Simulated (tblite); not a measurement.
# C4H12B2NP: the cost of one run

The runs use tblite 0.8.0 and PySCF 2.14.0, with density-fitted response routines of our own; the level of theory stands in each step. All values are computed, except where a source is named. Atoms count from 0, in the outputs and in this text.

## 1. Starting geometry

20 atoms, charge 0, multiplicity 1; geometry from: force field or distance geometry start.

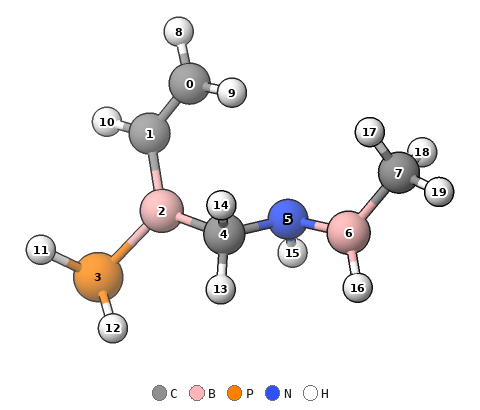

The starting geometry (carbon grey, boron pink, phosphorus orange, nitrogen blue, hydrogen white), atoms numbered; sticks join atoms by distance.

## 2. Relaxing the molecule with GFN2-xTB

Job settings and geometry (Å):

```
{"job": {"kind": "relax", "xc": "GFN2-xTB", "basis": "xTB"}, "charge": 0, "multiplicity": 1}
C     -1.346400     2.052700    -0.353600
C     -2.119100     0.974500    -0.538100
B     -1.641200    -0.484800    -0.120500
P     -2.884900    -1.939700    -0.401700
C     -0.192500    -0.767300     0.478100
N      0.820300    -0.431300    -0.532400
B      2.219600    -0.521700     0.086200
C      3.152600     0.764900     0.146300
H     -1.726400     3.025900    -0.648300
H     -0.368000     1.997200     0.089600
H     -3.104700     1.084300    -0.965300
H     -3.852500    -1.435200     0.564800
H     -2.262700    -2.834100     0.579900
H     -0.104800    -1.837200     0.759600
H     -0.076900    -0.129700     1.385000
H      0.785200    -1.143800    -1.281500
H      2.605700    -1.546900     0.538600
H      2.638900     1.551700     0.724700
H      3.336300     1.124500    -0.883600
H      4.116200     0.506800     0.633400
```

Launch:

```sh
> OMP_NUM_THREADS=1 python probes_run.py task.json out
```

This one command runs all jobs of the session in turn.

Q: Estimate the wall time and peak memory of this first job on 1 thread of Arm Neoverse V1, shared host.

About 1.6 s, with a peak of 0.18 GiB.
